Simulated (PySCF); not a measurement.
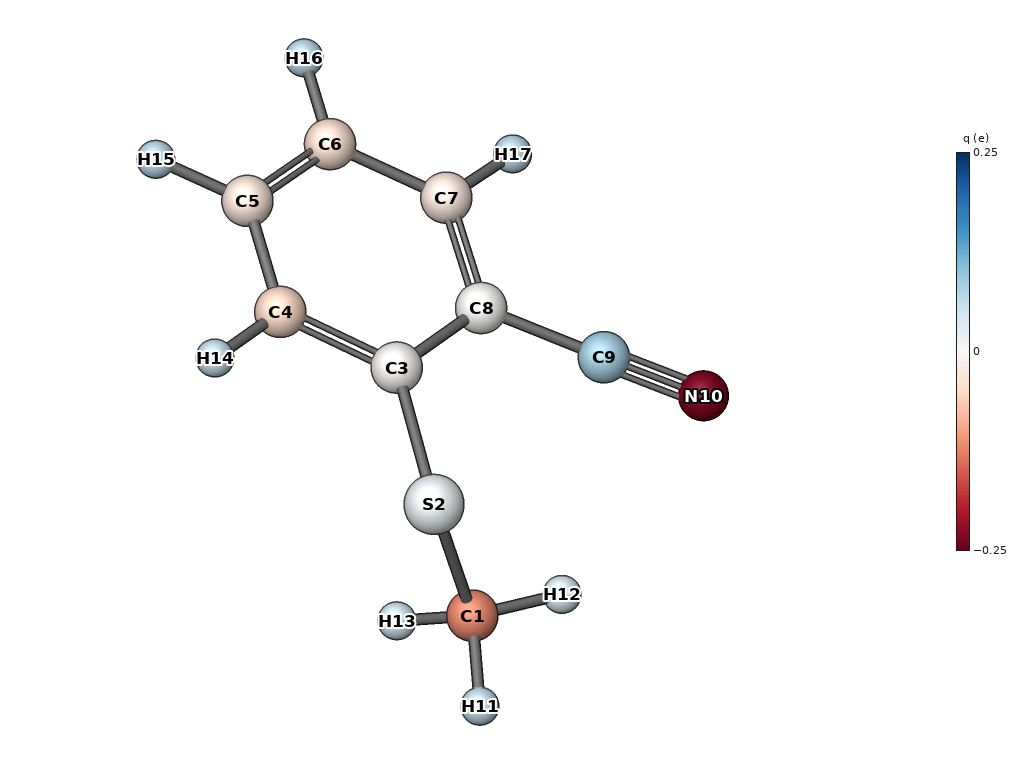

Atoms are coloured by their Hirshfeld charges. The geometry was computed by an optimisation with PBE0-D3(BJ)/def2-SVP. No frequency run is at hand to confirm it as a minimum. Properties computed with PBE0/pcSseg-1 in benzene (IEF-PCM) (PySCF 2.14.0).

List the Hirshfeld charges.

| atom | value (e) |
| --- | --- |
| C1 | −0.12 |
| S2 | 0.02 |
| C3 | −0.01 |
| C4 | −0.05 |
| C5 | −0.03 |
| C6 | −0.04 |
| C7 | −0.03 |
| C8 | 0.00 |
| C9 | 0.08 |
| N10 | −0.23 |
| H11 | 0.06 |
| H12 | 0.04 |
| H13 | 0.05 |
| H14 | 0.06 |
| H15 | 0.07 |
| H16 | 0.06 |
| H17 | 0.07 |

The PBE0/pcSseg-1 NMR shielding run behind this (17 atoms in its input) took 46 s of wall time on one thread (processor not recorded).
